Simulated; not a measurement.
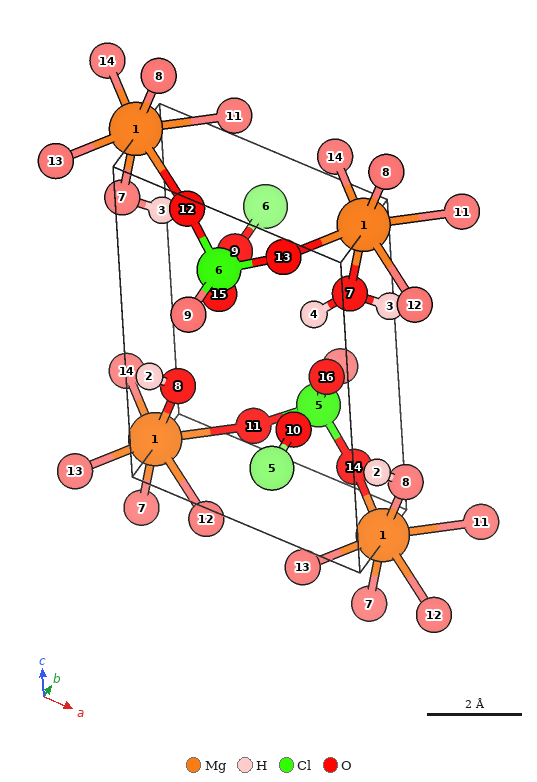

**Figure 1.** The structure as given in the input (ball-and-stick view of the reduced cell, seen slightly off an axis; neighbours outside the cell are drawn fainter; atoms are numbered from 1 in the order of the input).

# Molecular dynamics of MgH3Cl2O10 (charge −1) (part 1 of 4)

- system: MgH3Cl2O10 (defect cell, 16 atoms in the cell, total charge −1)
- method: DFT PBE, scalar-relativistic, plane waves, PAW, no spin polarisation

The structure derives from an entry of the Crystallography Open Database. One setting was made poor on purpose. It belongs to a series of runs on one base structure; here: dynamics from the last frame of the run before. Figures and captions count atoms from 1; the log counts them from 0 in places.

**The input**
```yaml
accuracy: low
crystal:
  lattice:
    - [7.337758, -2.661491, 0.0]
    - [7.337758, 2.661491, 0.0]
    - [-1.732343, 0.0, 5.269355]
  atoms:
    - { symbol: Mg, position: [0.01864564, -0.00736299, 0.53249081] }
    - { symbol: H, position: [0.23549673, 0.02811232, 0.34017289] }
    - { symbol: H, position: [0.68474256, 1.05667131, 0.66752126] }
    - { symbol: H, position: [0.90079249, 0.73537784, 0.56678082] }
    - { symbol: Cl, position: [0.59550603, 0.65127691, 0.91659822] }
    - { symbol: Cl, position: [0.34974227, 0.40646901, 0.18592463] }
    - { symbol: O, position: [0.85087476, 0.89845355, 0.59069932] }
    - { symbol: O, position: [0.11186233, 0.12623863, 0.46147902] }
    - { symbol: O, position: [0.32127824, 0.3191075, 0.90994343] }
    - { symbol: O, position: [0.63212747, 0.69657958, 0.19534909] }
    - { symbol: O, position: [0.7388223, 0.37237642, 0.82874626] }
    - { symbol: O, position: [0.63015935, 0.2622612, 0.2632205] }
    - { symbol: O, position: [0.18482347, 0.69042152, 0.23274574] }
    - { symbol: O, position: [0.29947957, 0.8104261, 0.85212923] }
    - { symbol: O, position: [0.26769149, 0.36450193, 0.34641567] }
    - { symbol: O, position: [0.66196379, 0.72834985, 0.77524711] }
total_charge: -1
basis:
  ecutwfc: 420.0
kpoints:
  mp_grid: { grid: [2, 2, 2] }
hamiltonian:
  xc: pbe
scf:
  occupations: { method: fermi_dirac, width: 0.05 }
  lower_state_search: "off"
  max_iter: 72
md:
  timestep: 0.5
  n_steps: 200
  ensemble: nvt_nose_hoover
  temperature: 800.0
  initial_velocities: zero
  seed: 268547
  nose_hoover: { tau: 100.0, chain_length: 1 }
```

Run as:
```bash
dft run input.yaml --threads 1 --pin off --max-ram 3072MiB --backend cpu --events-out ev --progress --plain --runs-dir out
```

**Output**
```
Warning: md: disabling space-group detection — thermal motion breaks the input geometry's symmetry, so no spatial operation reduces the k-mesh or symmetrises the density; time reversal is kept, so that k and −k are solved as one point where they differ and the mesh holds both, and exact exchange and, on two spinor components, a DFT+U term hold to it where the run has them: on two components no moment then forms, and a state that bears one, which a typed moment (crystal.atoms[].spin; refused beside efield: under a hybrid functional) reaches, can lie lower, under hf by electronvolts; crystal.symmetry.detect: false (a key that needs symmetry detection or time reversal refuses this as the deck is read) with time_reversal: false beside it drops time reversal too
Engine: dft, x86_64-unknown-linux-gnu
Pseudopotentials: kind: paw
Pseudopotential: Mg, paw, valence charge 10, recommended cutoff 420 eV (normal), Mg.paw
Pseudopotential: H, paw, valence charge 1, recommended cutoff 420 eV (normal), H.paw
Pseudopotential: Cl, paw, valence charge 7, recommended cutoff 420 eV (normal), Cl.paw
Pseudopotential: O, paw, valence charge 6, recommended cutoff 420 eV (normal), O.paw
Functional definition: PBE
  parameter kappa = 0.804
  parameter beta = 0.06672455060314922
  exchange = pbe_x(kappa = kappa, mu = beta*pi^2/3)
  correlation = pbe_c(beta = beta)
Crystal: 16 atoms, lattice volume = 205.814 Å³
Basis set: ecut = 420 eV, 4001 PW (Γ), exchange–correlation on 108×108×80 points (8 copies of the dense FFT grid, shifted against one another)
Bands: 60, of which v1, the nominal top of the filled ones, is band 44 counted from 1 (43 counted from 0)
Symmetry: 1 space group operations
k-points: 8
Non-local potential: Mg, projectors of the file, l = 0: 3, l = 1: 2, l = 2: 1
Non-local potential: H, projectors of the file, l = 0: 2, l = 1: 1
Non-local potential: Cl, projectors of the file, l = 0: 2, l = 1: 2, l = 2: 2
Non-local potential: O, projectors of the file, l = 0: 2, l = 1: 2, l = 2: 1
PAW form: soft (Blöchl's): semilocal exchange-correlation on the pseudo side does not see the compensation charge
PAW one-centre angular grid: Mg, 110 points (default); XC on 64 Gauss nodes
PAW one-centre angular grid: H, 110 points (default); XC on 64 Gauss nodes
PAW one-centre angular grid: Cl, 110 points (default); XC on 64 Gauss nodes
PAW one-centre angular grid: O, 110 points (default); XC on 64 Gauss nodes
Initial density: superposition of atomic densities (neutral atoms scaled as one to the charged cell's electrons: chi_scale 0, normalization atom), corrected by the library's trained network
Initial wavefunctions: pseudopotential atomic-orbital guess
Functional: x = pbe(κ = 0.804, μ = 0.2195149727645171), c = pbe(β = 0.06672455060314922)
SCF iter   1: F=—  HF=-9786.214532 eV  |F-HF|=—  |Δ(HF+E_count)|=         —  Δρ=2.46e-2  dr2=1.57e0  ethr=1.77e-3  ⟨swp⟩=6.1  Hψ=2249  notcnv=0  defer=8
preconditioner: auto → Resta (q_TF=auto, 2.368 Å⁻¹)  ε∞=3.2  [insulator: Δε(μ)=4.016 eV  Ē_g=15.291 eV  σ=0.050 eV  W_gap=1.00  n_scr=36 (ndim 8)  ℏωp=22.6 eV  f_vac=0.207  D(μ)=0.00/eV (n_scr^D=0)  ε∞_Penn≈3.2]
SCF iter   2: F=—  HF=-9785.741908 eV  |F-HF|=—  |Δ(HF+E_count)|=   4.73e-1  Δρ=1.05e-2  dr2=2.56e-1  ethr=1.77e-3  ⟨swp⟩=3.0  Hψ=962  notcnv=0  defer=61
SCF iter   3: F=—  HF=-9785.660006 eV  |F-HF|=—  |Δ(HF+E_count)|=   8.19e-2  Δρ=4.51e-3  dr2=8.02e-2  ethr=2.91e-4  ⟨swp⟩=2.1  Hψ=877  notcnv=0  defer=56
SCF iter   4: F=—  HF=-9785.637735 eV  |F-HF|=—  |Δ(HF+E_count)|=   2.23e-2  Δρ=2.30e-3  dr2=1.31e-2  ethr=9.11e-5  ⟨swp⟩=2.5  Hψ=751  notcnv=0  defer=56
SCF iter   5: F=—  HF=-9785.635470 eV  |F-HF|=—  |Δ(HF+E_count)|=   2.27e-3  Δρ=1.12e-3  dr2=2.37e-3  ethr=1.49e-5  ⟨swp⟩=2.2  Hψ=793  notcnv=0  defer=56
SCF iter   6: F=—  HF=-9785.635461 eV  |F-HF|=—  |Δ(HF+E_count)|=   8.21e-6  Δρ=3.77e-4  dr2=2.62e-4  ethr=2.69e-6  ⟨swp⟩=2.0  Hψ=690  notcnv=0  defer=56
SCF iter   7: F=—  HF=-9785.635589 eV  |F-HF|=—  |Δ(HF+E_count)|=   1.28e-4  Δρ=2.33e-4  dr2=9.98e-5  ethr=2.97e-7  ⟨swp⟩=2.0  Hψ=693  notcnv=0  defer=56
SCF iter   8: F=—  HF=-9785.635588 eV  |F-HF|=—  |Δ(HF+E_count)|=   1.25e-6  Δρ=6.05e-5  dr2=7.51e-6  ethr=1.13e-7  ⟨swp⟩=2.0  Hψ=658  notcnv=0  defer=56
SCF iter   9: F=—  HF=-9785.635770 eV  |F-HF|=—  |Δ(HF+E_count)|=   1.82e-4  Δρ=3.48e-5  dr2=2.02e-6  ethr=8.54e-9  ⟨swp⟩=2.6  Hψ=722  notcnv=0  defer=56
SCF iter  10: F=—  HF=-9785.635770 eV  |F-HF|=—  |Δ(HF+E_count)|=   3.25e-7  Δρ=1.34e-5  dr2=3.59e-7  ethr=2.30e-9  ⟨swp⟩=2.1  Hψ=713  notcnv=0  defer=56
SCF iter  11: F=—  HF=-9785.635770 eV  |F-HF|=—  |Δ(HF+E_count)|=   1.38e-7  Δρ=3.56e-6  dr2=3.09e-8  ethr=4.08e-10  ⟨swp⟩=2.1  Hψ=649  notcnv=0  defer=56
SCF iter  12: F=-9785.635770 eV  HF=-9785.635770 eV  |F-HF|=3.75e-9  |Δ(HF+E_count)|=   2.37e-8  Δρ=2.54e-6  dr2=1.17e-8  ethr=1.82e-11  ⟨swp⟩=5.0  Hψ=1669  notcnv=0
SCF 1 converged in 12 iterations: F = -9785.635770 eV  dr2 = 1.17e-8
  greatest PAW one-centre occupation: 1.000 electrons in one spin orbital (limit 2), on the Mg atom at site 0 (counted from 0), in its partial waves of l = 0
md step     0: t =     0.00 fs  T =     0.0 K  F+E_penalty+E_count = -9785.63577043 eV  E_kin = 0.000000 eV  conserved = -9785.63577043 eV  (12 SCF iters)
Initial density: handed on by an earlier stage of this run
Initial wavefunctions: those handed on with the density
iter 1 solved again at ethr=5.61e-9 eV; its pass at ethr=3.10e-3 eV (dr2=4.93e-6 eV) is discarded
SCF iter   1: F=—  HF=-9785.638907 eV  |F-HF|=—  |Δ(HF+E_count)|=         —  Δρ=7.80e-5  dr2=5.57e-6  ethr=5.61e-9  ⟨swp⟩=3.2  Hψ=1909  notcnv=0
preconditioner: auto → Resta (q_TF=auto, 2.368 Å⁻¹)  ε∞=3.2  [insulator: Δε(μ)=2.571 eV  Ē_g=15.317 eV  σ=0.050 eV  W_gap=1.00  n_scr=36 (ndim 8)  ℏωp=22.6 eV  f_vac=0.186  D(μ)=0.00/eV (n_scr^D=0)  ε∞_Penn≈3.2]
SCF iter   2: F=—  HF=-9785.638912 eV  |F-HF|=—  |Δ(HF+E_count)|=   5.18e-6  Δρ=3.51e-5  dr2=9.50e-7  ethr=5.61e-9  ⟨swp⟩=2.0  Hψ=753  notcnv=0
SCF iter   3: F=—  HF=-9785.638912 eV  |F-HF|=—  |Δ(HF+E_count)|=   1.81e-9  Δρ=1.49e-5  dr2=2.19e-7  ethr=1.08e-9  ⟨swp⟩=2.0  Hψ=728  notcnv=0
SCF iter   4: F=—  HF=-9785.638912 eV  |F-HF|=—  |Δ(HF+E_count)|=   2.39e-8  Δρ=3.26e-6  dr2=2.55e-8  ethr=2.49e-10  ⟨swp⟩=2.0  Hψ=780  notcnv=0
SCF iter   5: F=-9785.638912 eV  HF=-9785.638912 eV  |F-HF|=3.71e-9  |Δ(HF+E_count)|=   4.48e-9  Δρ=2.16e-6  dr2=9.34e-9  ethr=1.82e-11  ⟨swp⟩=4.0  Hψ=1536  notcnv=0
SCF 2 converged in 5 iterations: F = -9785.638912 eV  dr2 = 9.34e-9
md step     1: t =     0.50 fs  T =     1.6 K  F+E_penalty+E_count = -9785.63891223 eV  E_kin = 0.003126 eV  conserved = -9785.63578606 eV  (5 SCF iters)
[... from here on the SCF iterations and repeated set-up lines of each step are left out, up to the last step ...]
md step     2: t =     1.00 fs  T =     6.3 K  F+E_penalty+E_count = -9785.64809288 eV  E_kin = 0.012265 eV  conserved = -9785.63582851 eV  (6 SCF iters)
md step     3: t =     1.50 fs  T =    13.8 K  F+E_penalty+E_count = -9785.66264707 eV  E_kin = 0.026764 eV  conserved = -9785.63588640 eV  (6 SCF iters)
md step     4: t =     2.00 fs  T =    23.6 K  F+E_penalty+E_count = -9785.68166581 eV  E_kin = 0.045729 eV  conserved = -9785.63594616 eV  (7 SCF iters)
md step     5: t =     2.50 fs  T =    35.2 K  F+E_penalty+E_count = -9785.70420770 eV  E_kin = 0.068232 eV  conserved = -9785.63599769 eV  (3 SCF iters)
md step     6: t =     3.00 fs  T =    48.2 K  F+E_penalty+E_count = -9785.72945748 eV  E_kin = 0.093464 eV  conserved = -9785.63603822 eV  (2 SCF iters)
md step     7: t =     3.50 fs  T =    62.3 K  F+E_penalty+E_count = -9785.75677110 eV  E_kin = 0.120777 eV  conserved = -9785.63607261 eV  (3 SCF iters)
md step     8: t =     4.00 fs  T =    77.2 K  F+E_penalty+E_count = -9785.78559941 eV  E_kin = 0.149617 eV  conserved = -9785.63610995 eV  (2 SCF iters)
md step     9: t =     4.50 fs  T =    92.5 K  F+E_penalty+E_count = -9785.81534499 eV  E_kin = 0.179382 eV  conserved = -9785.63615834 eV  (4 SCF iters)
md step    10: t =     5.00 fs  T =   108.0 K  F+E_penalty+E_count = -9785.84524364 eV  E_kin = 0.209308 eV  conserved = -9785.63621887 eV  (8 SCF iters)
md step    11: t =     5.50 fs  T =   123.0 K  F+E_penalty+E_count = -9785.87435309 eV  E_kin = 0.238464 eV  conserved = -9785.63628323 eV  (3 SCF iters)
md step    12: t =     6.00 fs  T =   137.1 K  F+E_penalty+E_count = -9785.90167420 eV  E_kin = 0.265866 eV  conserved = -9785.63633805 eV  (3 SCF iters)
md step    13: t =     6.50 fs  T =   149.9 K  F+E_penalty+E_count = -9785.92635595 eV  E_kin = 0.290676 eV  conserved = -9785.63637123 eV  (3 SCF iters)
md step    14: t =     7.00 fs  T =   161.1 K  F+E_penalty+E_count = -9785.94788741 eV  E_kin = 0.312388 eV  conserved = -9785.63637774 eV  (3 SCF iters)
md step    15: t =     7.50 fs  T =   170.7 K  F+E_penalty+E_count = -9785.96618542 eV  E_kin = 0.330915 eV  conserved = -9785.63636082 eV  (4 SCF iters)
md step    16: t =     8.00 fs  T =   178.7 K  F+E_penalty+E_count = -9785.98153773 eV  E_kin = 0.346534 eV  conserved = -9785.63633104 eV  (3 SCF iters)
md step    17: t =     8.50 fs  T =   185.5 K  F+E_penalty+E_count = -9785.99442899 eV  E_kin = 0.359715 eV  conserved = -9785.63630279 eV  (3 SCF iters)
md step    18: t =     9.00 fs  T =   191.3 K  F+E_penalty+E_count = -9786.00532664 eV  E_kin = 0.370912 eV  conserved = -9785.63628680 eV  (2 SCF iters)
md step    19: t =     9.50 fs  T =   196.2 K  F+E_penalty+E_count = -9786.01451602 eV  E_kin = 0.380408 eV  conserved = -9785.63628601 eV  (4 SCF iters)
md step    20: t =    10.00 fs  T =   200.2 K  F+E_penalty+E_count = -9786.02204529 eV  E_kin = 0.388255 eV  conserved = -9785.63629609 eV  (8 SCF iters)
md step    21: t =    10.50 fs  T =   203.4 K  F+E_penalty+E_count = -9786.02778735 eV  E_kin = 0.394333 eV  conserved = -9785.63630843 eV  (3 SCF iters)
md step    22: t =    11.00 fs  T =   205.5 K  F+E_penalty+E_count = -9786.03157455 eV  E_kin = 0.398482 eV  conserved = -9785.63631416 eV  (3 SCF iters)
md step    23: t =    11.50 fs  T =   206.6 K  F+E_penalty+E_count = -9786.03333488 eV  E_kin = 0.400633 eV  conserved = -9785.63630860 eV  (3 SCF iters)
md step    24: t =    12.00 fs  T =   206.8 K  F+E_penalty+E_count = -9786.03316476 eV  E_kin = 0.400879 eV  conserved = -9785.63629340 eV  (3 SCF iters)
md step    25: t =    12.50 fs  T =   206.0 K  F+E_penalty+E_count = -9786.03130580 eV  E_kin = 0.399454 eV  conserved = -9785.63627545 eV  (3 SCF iters)
md step    26: t =    13.00 fs  T =   204.6 K  F+E_penalty+E_count = -9786.02803973 eV  E_kin = 0.396628 eV  conserved = -9785.63626323 eV  (3 SCF iters)
md step    27: t =    13.50 fs  T =   202.5 K  F+E_penalty+E_count = -9786.02355775 eV  E_kin = 0.392586 eV  conserved = -9785.63626249 eV  (3 SCF iters)
md step    28: t =    14.00 fs  T =   199.8 K  F+E_penalty+E_count = -9786.01788049 eV  E_kin = 0.387348 eV  conserved = -9785.63627221 eV  (3 SCF iters)
md step    29: t =    14.50 fs  T =   196.4 K  F+E_penalty+E_count = -9786.01088445 eV  E_kin = 0.380797 eV  conserved = -9785.63628344 eV  (3 SCF iters)
md step    30: t =    15.00 fs  T =   192.3 K  F+E_penalty+E_count = -9786.00243744 eV  E_kin = 0.372811 eV  conserved = -9785.63628393 eV  (8 SCF iters)
md step    31: t =    15.50 fs  T =   187.4 K  F+E_penalty+E_count = -9785.99258253 eV  E_kin = 0.363440 eV  conserved = -9785.63626441 eV  (4 SCF iters)
md step    32: t =    16.00 fs  T =   182.1 K  F+E_penalty+E_count = -9785.98167725 eV  E_kin = 0.353042 eV  conserved = -9785.63622359 eV  (4 SCF iters)
md step    33: t =    16.50 fs  T =   176.5 K  F+E_penalty+E_count = -9785.97041137 eV  E_kin = 0.342297 eV  conserved = -9785.63616888 eV  (4 SCF iters)
md step    34: t =    17.00 fs  T =   171.3 K  F+E_penalty+E_count = -9785.95968517 eV  E_kin = 0.332091 eV  conserved = -9785.63611346 eV  (4 SCF iters)
md step    35: t =    17.50 fs  T =   166.7 K  F+E_penalty+E_count = -9785.95039606 eV  E_kin = 0.323309 eV  conserved = -9785.63607112 eV  (3 SCF iters)
md step    36: t =    18.00 fs  T =   163.3 K  F+E_penalty+E_count = -9785.94322162 eV  E_kin = 0.316622 eV  conserved = -9785.63605066 eV  (3 SCF iters)
md step    37: t =    18.50 fs  T =   161.1 K  F+E_penalty+E_count = -9785.93848317 eV  E_kin = 0.312352 eV  conserved = -9785.63605297 eV  (3 SCF iters)
md step    38: t =    19.00 fs  T =   160.1 K  F+E_penalty+E_count = -9785.93613299 eV  E_kin = 0.310462 eV  conserved = -9785.63607150 eV  (3 SCF iters)
md step    39: t =    19.50 fs  T =   160.2 K  F+E_penalty+E_count = -9785.93585418 eV  E_kin = 0.310649 eV  conserved = -9785.63609614 eV  (2 SCF iters)
md step    40: t =    20.00 fs  T =   161.2 K  F+E_penalty+E_count = -9785.93722219 eV  E_kin = 0.312500 eV  conserved = -9785.63611730 eV  (8 SCF iters)
md step    41: t =    20.50 fs  T =   162.8 K  F+E_penalty+E_count = -9785.93986277 eV  E_kin = 0.315649 eV  conserved = -9785.63612891 eV  (4 SCF iters)
md step    42: t =    21.00 fs  T =   165.0 K  F+E_penalty+E_count = -9785.94354849 eV  E_kin = 0.319872 eV  conserved = -9785.63613095 eV  (4 SCF iters)
md step    43: t =    21.50 fs  T =   167.7 K  F+E_penalty+E_count = -9785.94819830 eV  E_kin = 0.325083 eV  conserved = -9785.63612999 eV  (3 SCF iters)
md step    44: t =    22.00 fs  T =   170.8 K  F+E_penalty+E_count = -9785.95377770 eV  E_kin = 0.331239 eV  conserved = -9785.63613660 eV  (4 SCF iters)
md step    45: t =    22.50 fs  T =   174.4 K  F+E_penalty+E_count = -9785.96013729 eV  E_kin = 0.338183 eV  conserved = -9785.63616033 eV  (3 SCF iters)
md step    46: t =    23.00 fs  T =   178.2 K  F+E_penalty+E_count = -9785.96686568 eV  E_kin = 0.345501 eV  conserved = -9785.63620461 eV  (3 SCF iters)
md step    47: t =    23.50 fs  T =   181.8 K  F+E_penalty+E_count = -9785.97324018 eV  E_kin = 0.352478 eV  conserved = -9785.63626333 eV  (3 SCF iters)
md step    48: t =    24.00 fs  T =   184.7 K  F+E_penalty+E_count = -9785.97832092 eV  E_kin = 0.358186 eV  conserved = -9785.63632263 eV  (3 SCF iters)
md step    49: t =    24.50 fs  T =   186.5 K  F+E_penalty+E_count = -9785.98116140 eV  E_kin = 0.361692 eV  conserved = -9785.63636724 eV  (2 SCF iters)
md step    50: t =    25.00 fs  T =   186.8 K  F+E_penalty+E_count = -9785.98104411 eV  E_kin = 0.362282 eV  conserved = -9785.63638680 eV  (8 SCF iters)
md step    51: t =    25.50 fs  T =   185.5 K  F+E_penalty+E_count = -9785.97763831 eV  E_kin = 0.359623 eV  conserved = -9785.63637986 eV  (4 SCF iters)
md step    52: t =    26.00 fs  T =   182.5 K  F+E_penalty+E_count = -9785.97102392 eV  E_kin = 0.353779 eV  conserved = -9785.63635302 eV  (3 SCF iters)
md step    53: t =    26.50 fs  T =   178.0 K  F+E_penalty+E_count = -9785.96159843 eV  E_kin = 0.345133 eV  conserved = -9785.63631582 eV  (3 SCF iters)
md step    54: t =    27.00 fs  T =   172.4 K  F+E_penalty+E_count = -9785.94993386 eV  E_kin = 0.334244 eV  conserved = -9785.63627548 eV  (4 SCF iters)
md step    55: t =    27.50 fs  T =   165.9 K  F+E_penalty+E_count = -9785.93665492 eV  E_kin = 0.321728 eV  conserved = -9785.63623540 eV  (4 SCF iters)
md step    56: t =    28.00 fs  T =   159.0 K  F+E_penalty+E_count = -9785.92237801 eV  E_kin = 0.308197 eV  conserved = -9785.63619572 eV  (3 SCF iters)
md step    57: t =    28.50 fs  T =   151.8 K  F+E_penalty+E_count = -9785.90770946 eV  E_kin = 0.294257 eV  conserved = -9785.63615453 eV  (3 SCF iters)
md step    58: t =    29.00 fs  T =   144.7 K  F+E_penalty+E_count = -9785.89327785 eV  E_kin = 0.280538 eV  conserved = -9785.63610977 eV  (3 SCF iters)
md step    59: t =    29.50 fs  T =   138.1 K  F+E_penalty+E_count = -9785.87977074 eV  E_kin = 0.267728 eV  conserved = -9785.63606055 eV  (3 SCF iters)
md step    60: t =    30.00 fs  T =   132.3 K  F+E_penalty+E_count = -9785.86795129 eV  E_kin = 0.256591 eV  conserved = -9785.63600828 eV  (8 SCF iters)
md step    61: t =    30.50 fs  T =   127.9 K  F+E_penalty+E_count = -9785.85863444 eV  E_kin = 0.247942 eV  conserved = -9785.63595758 eV  (4 SCF iters)
md step    62: t =    31.00 fs  T =   125.1 K  F+E_penalty+E_count = -9785.85260909 eV  E_kin = 0.242568 eV  conserved = -9785.63591661 eV  (4 SCF iters)
md step    63: t =    31.50 fs  T =   124.3 K  F+E_penalty+E_count = -9785.85050868 eV  E_kin = 0.241102 eV  conserved = -9785.63589528 eV  (3 SCF iters)
md step    64: t =    32.00 fs  T =   125.8 K  F+E_penalty+E_count = -9785.85266016 eV  E_kin = 0.243871 eV  conserved = -9785.63590113 eV  (3 SCF iters)
md step    65: t =    32.50 fs  T =   129.3 K  F+E_penalty+E_count = -9785.85896845 eV  E_kin = 0.250793 eV  conserved = -9785.63593505 eV  (3 SCF iters)
md step    66: t =    33.00 fs  T =   134.8 K  F+E_penalty+E_count = -9785.86889468 eV  E_kin = 0.261344 eV  conserved = -9785.63599093 eV  (4 SCF iters)
md step    67: t =    33.50 fs  T =   141.7 K  F+E_penalty+E_count = -9785.88155187 eV  E_kin = 0.274658 eV  conserved = -9785.63605706 eV  (3 SCF iters)
md step    68: t =    34.00 fs  T =   149.4 K  F+E_penalty+E_count = -9785.89588627 eV  E_kin = 0.289702 eV  conserved = -9785.63612034 eV  (3 SCF iters)
md step    69: t =    34.50 fs  T =   157.5 K  F+E_penalty+E_count = -9785.91087375 eV  E_kin = 0.305466 eV  conserved = -9785.63617229 eV  (3 SCF iters)
md step    70: t =    35.00 fs  T =   165.6 K  F+E_penalty+E_count = -9785.92566425 eV  E_kin = 0.321103 eV  conserved = -9785.63620945 eV  (8 SCF iters)
md step    71: t =    35.50 fs  T =   173.3 K  F+E_penalty+E_count = -9785.93964639 eV  E_kin = 0.336003 eV  conserved = -9785.63623184 eV  (4 SCF iters)
md step    72: t =    36.00 fs  T =   180.4 K  F+E_penalty+E_count = -9785.95244372 eV  E_kin = 0.349784 eV  conserved = -9785.63624206 eV  (4 SCF iters)
md step    73: t =    36.50 fs  T =   186.8 K  F+E_penalty+E_count = -9785.96387307 eV  E_kin = 0.362258 eV  conserved = -9785.63624385 eV  (3 SCF iters)
SCF 200 converged in 4 iterations: F = -9785.989298 eV  dr2 = 2.66e-9
md step   199: t =    99.50 fs  T =   359.0 K  F+E_penalty+E_count = -9785.98929766 eV  E_kin = 0.695973 eV  conserved = -9785.63629427 eV  (4 SCF iters)
iter 1 solved again at ethr=2.35e-6 eV; its pass at ethr=3.10e-3 eV (dr2=2.06e-3 eV) is discarded
```

Timing: the PBE dynamics run behind this (16 atoms in its input) took 6.2 min of wall time on one thread of AMD EPYC 7R13 (Zen 3), with a peak memory of 0.59 GiB. The host was shared, so the time is rough. The program was a development build.
